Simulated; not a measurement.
## Run report: Si2NH7, single-point calculation

- system: Si2NH7, SMILES [SiH3]N[SiH3]
- method: BCCD/6-311G, RHF

The geometry comes from this level: PBE0-D4/def2-TZVP.

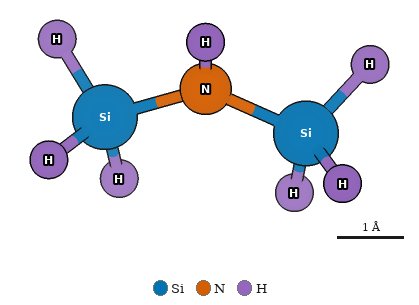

*The input geometry (ball-and-stick view, seen at a tilt).*

The input:
```yaml
crystal:
  periodic: [false, false, false]
  atoms:
    - {symbol: Si, position_ang: [-1.042800, 0.758390, -0.879990]}
    - {symbol: "N", position_ang: [0.119990, 0.500410, 0.368670]}
    - {symbol: Si, position_ang: [0.995830, -0.935260, 0.755390]}
    - {symbol: H, position_ang: [-1.373610, -0.567260, -1.458240]}
    - {symbol: H, position_ang: [-0.532280, 1.645360, -1.962590]}
    - {symbol: H, position_ang: [-2.274280, 1.393560, -0.336440]}
    - {symbol: H, position_ang: [0.361990, 1.317290, 0.912940]}
    - {symbol: H, position_ang: [0.403090, -2.042290, -0.034740]}
    - {symbol: H, position_ang: [0.897240, -1.243020, 2.208320]}
    - {symbol: H, position_ang: [2.444830, -0.827180, 0.426680]}
basis:
  gaussian:
    orbitals: 6-311G.json
    fitting: {mean_field: x2c-jfit, correlation: cc-pVDZ-rifit.json}
total_charge: 0
output: {orbitals: {seedname: orbitals}}
correlation: {method: bccd, electrons: outside_noble_gas}
```

Machine: 1 thread of Arm Neoverse V2, 24 GiB of memory available, shared host.

Launch command:
```bash
dft run job.yaml --threads 1 --pin off --max-ram 3480MiB --events-out events.jsonl --progress --plain --runs-dir runs
```

Log:
```
Functional definition: HF
  name "HF"
  exchange = exact_x
  correlation = 0
301 factors; integrals over basis functions are off by at most 6.4e0 eV
306 factors; integrals over basis functions are off by at most 4.7e0 eV
mean field evaluation 1: about -17295.2396 eV, gradient 3.3e1 eV
mean field evaluation 2: about -17297.0181 eV, gradient 1.9e1 eV
mean field evaluation 4: about -17297.7878 eV, gradient 3.2e-1 eV
mean field evaluation 8: about -17295.2394 eV, gradient 3.3e1 eV
mean field -17297.78819532 eV, -635.6819913160 hartree, gradient 6.8e-7 eV, S^2 0.000000; 0 other end points of the search recorded, 0 dependent functions left out
11 core orbitals not correlated: weight in the atoms' cores, before any rotation towards them, 1.000 or more for the frozen orbitals, at most 0.000 for the correlated occupied ones
reference -17297.78819532 eV, -635.6819913160 hartree; 10, 10 occupied and 55, 55 virtual orbitals, 306 factors
second order -6.46410645 eV of doubles, -0.00000000 eV of singles
cycle   1  -7.06857672 eV  change   -6.0e-1 eV  update   8.2e-2
cycle   2  -7.44818594 eV  change   -3.8e-1 eV  update   2.8e-2
cycle   3  -7.50255291 eV  change   -5.4e-2 eV  update   9.8e-3
cycle   4  -7.49811720 eV  change    4.4e-3 eV  update   2.3e-3
cycle   5  -7.49876246 eV  change   -6.5e-4 eV  update   9.3e-4
cycle   6  -7.49866266 eV  change    1.0e-4 eV  update   2.5e-4
cycle   7  -7.49856407 eV  change    9.9e-5 eV  update   7.0e-5
cycle   8  -7.49856417 eV  change   -9.9e-8 eV  update   2.2e-5
Total energy: -17305.28675949 eV, -635.9575584665 hartree
```

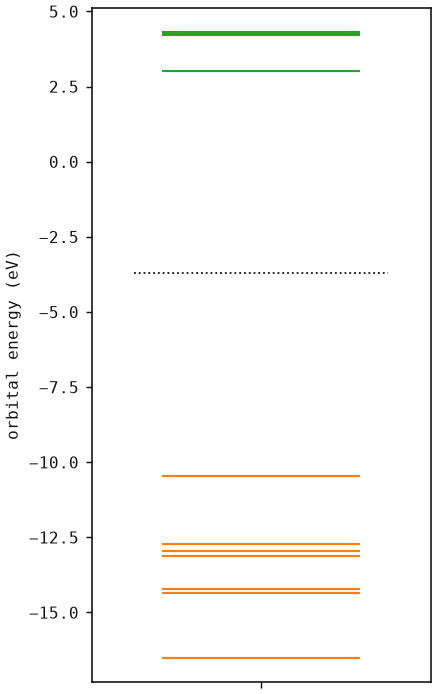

*Orbital energies near the frontier (SCF reference); the dotted line parts filled from empty levels, and levels within 0.02 eV of each other stand side by side.*

Highest filled −10.47 eV, lowest empty 3.03 eV, 13.50 eV apart.

Results in brief:

- outcome: converged
- total energy: −635.957558 hartree
- SCF energy: −635.681991 hartree
- MP2 energy: −635.919543 hartree
- correlation energy: −0.275567 hartree
- basis functions: 76
- T1 diagnostic: 0.011
- SCF solution under orbital rotations: stable
- HOMO of the SCF reference: −10.47 eV
- LUMO of the SCF reference: 3.03 eV
- wall time: 1.2 s
- peak memory: 0.27 GiB
